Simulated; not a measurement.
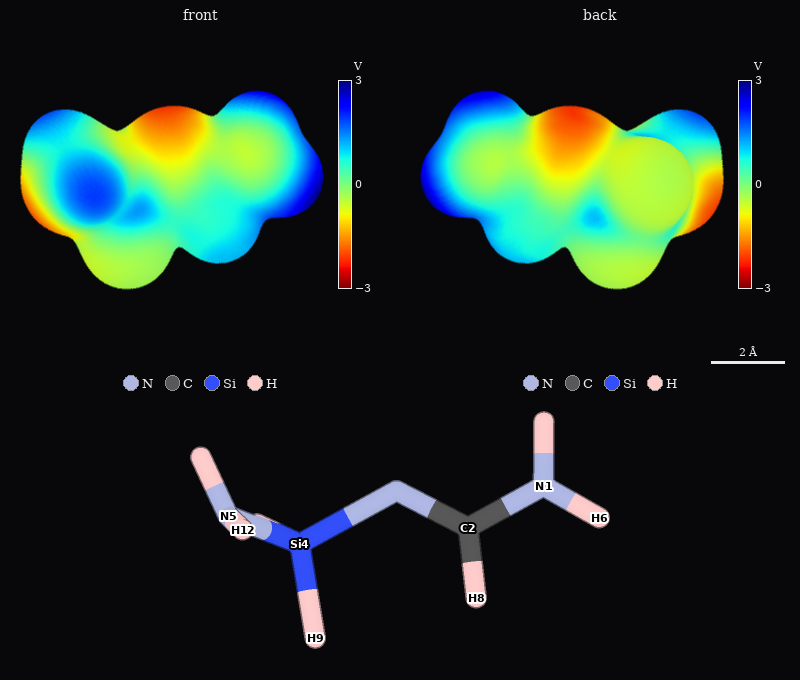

*CH₇N₃Si (SMILES NC=N[SiH2]N). The electrostatic potential painted on the density surface at 0.004 e/bohr³, seen from the front and from behind; red is negative and blue positive. The bare structure is drawn below in the same view.*

Theory: RKS PBE0-D4/def2-SVP.

The calculation's input:

```
crystal:
  periodic: [false, false, false]
  atoms:
    - { symbol: "N", position_ang: [-1.8639, 1.4917, -0.3777] }
    - { symbol: C, position_ang: [-1.1645, 0.4051, -0.4253] }
    - { symbol: "N", position_ang: [-0.0681, 0.34, 0.1741] }
    - { symbol: Si, position_ang: [0.8664, -1.1631, 0.0594] }
    - { symbol: "N", position_ang: [2.1708, -0.7886, 0.944] }
    - { symbol: H, position_ang: [-2.4612, 1.767, -1.2143] }
    - { symbol: H, position_ang: [-1.3755, 2.3342, -0.0146] }
    - { symbol: H, position_ang: [-1.5925, -0.3824, -1.0261] }
    - { symbol: H, position_ang: [1.1681, -1.4203, -1.2972] }
    - { symbol: H, position_ang: [0.0361, -2.2397, 0.7635] }
    - { symbol: H, position_ang: [1.8114, -0.4781, 1.8891] }
    - { symbol: H, position_ang: [2.5499, 0.079, 0.559] }
basis:
  gaussian: { orbitals: def2-SVP }
hamiltonian:
  xc: pbe0
  dispersion: d4
relax:
  f_tol: 0.015
  max_steps: 40
output:
  orbitals: {}
```

Launched as:

```sh
dft run input.yaml --threads 2 --pin off --max-ram 3072MiB --backend cpu --events-out ev --progress --plain --runs-dir out
```

The fields are those of the relaxed geometry.

Question: Where is the surface potential most negative and most positive?

Answer: The most negative region (about −2.1 V) lies over N3, the most positive (about +2.9 V) over H6. N3 is a likely acceptor of a hydrogen bond.

Cost: the PBE0-D4/def2-SVP relaxation behind this (12 atoms in its input) took 46 s (wall time) on 2 threads of Arm Neoverse V1, with a peak memory of 0.24 GiB. The host was shared with other jobs. The program was a development build.
